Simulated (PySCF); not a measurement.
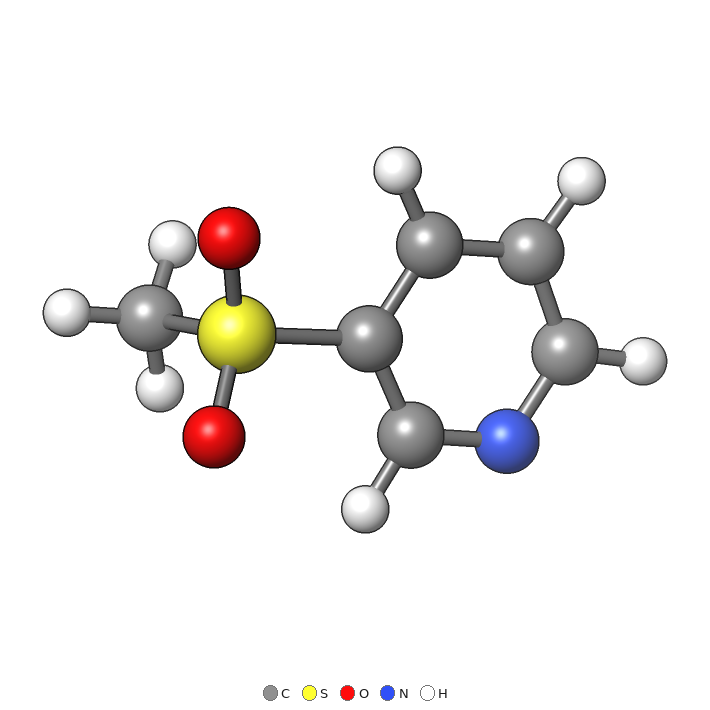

Computed geometry: GFN2-xTB optimisation. No frequency run is at hand to confirm it as a minimum. Level of theory: PBE0/pcSseg-1, gas phase (PySCF 2.14.0).

What does the calculation give?

The species is C6H7NO2S (`CS(=O)(=O)c1cccnc1`).
- dipole moment: 4.61 D
- HOMO energy (Kohn–Sham orbital): −7.92 eV
- LUMO energy (Kohn–Sham orbital): −1.66 eV
- HOMO–LUMO gap: 6.26 eV

The PBE0/pcSseg-1 NMR shielding run behind this (17 atoms in its input) took 36 s of wall time on one thread (processor not recorded).
